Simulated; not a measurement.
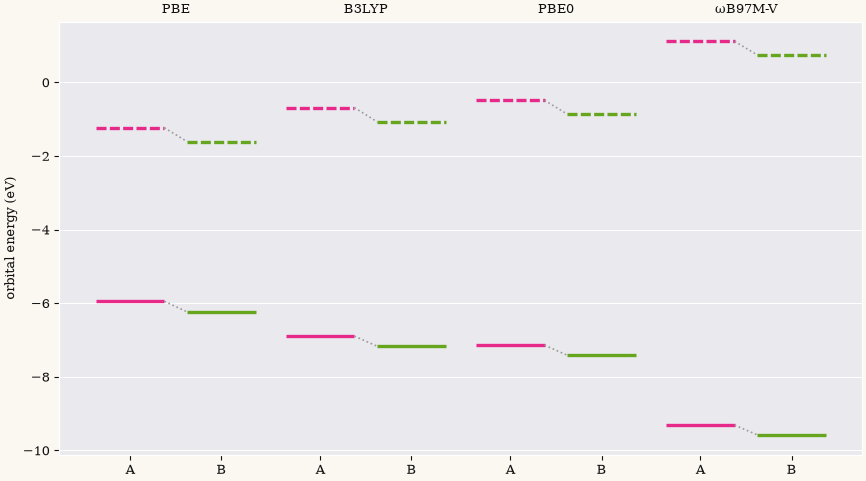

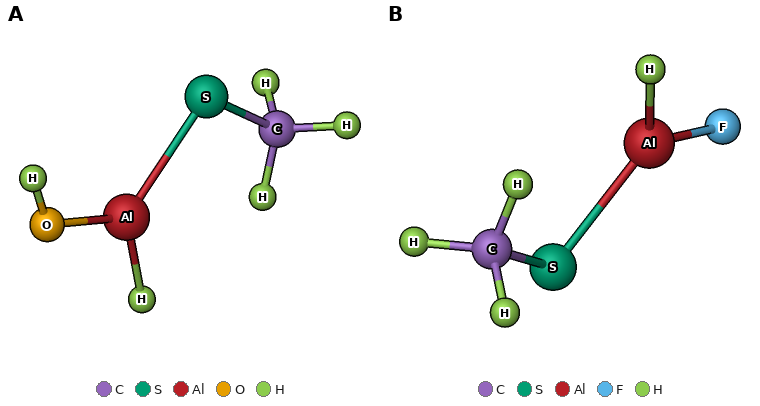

One change: A, CH₅AlOS (SMILES C[S][AlH][OH]), becomes B, CH₄AlFS (SMILES C[S][AlH][F]). OH on Al is replaced by F. HOMO (solid) and LUMO (dashed) computed in def2-TZVPP at PBE0-D4/def2-TZVP geometries, both minima by their frequencies, gas phase. Empty levels above zero depend strongly on the basis.

**What does the change do to HOMO and LUMO?**

PBE: the HOMO falls by 0.29 eV, the LUMO falls by 0.38 eV, and the separation goes from 4.72 to 4.63 eV. B3LYP: the HOMO falls by 0.28 eV, the LUMO falls by 0.39 eV, and the separation goes from 6.21 to 6.10 eV. PBE0: the HOMO falls by 0.28 eV, the LUMO falls by 0.38 eV, and the separation goes from 6.65 to 6.55 eV. ωB97M-V: the HOMO falls by 0.27 eV, the LUMO falls by 0.37 eV, and the separation goes from 10.43 to 10.32 eV.

**Do the functionals agree on the effect?**

They agree on the direction for both levels; the HOMO shift lies between −0.29 and −0.27 eV and the LUMO shift between −0.39 and −0.37 eV, while the separations themselves differ by up to 5.7 eV between functionals.

Caveats: one conformer of each flexible molecule.
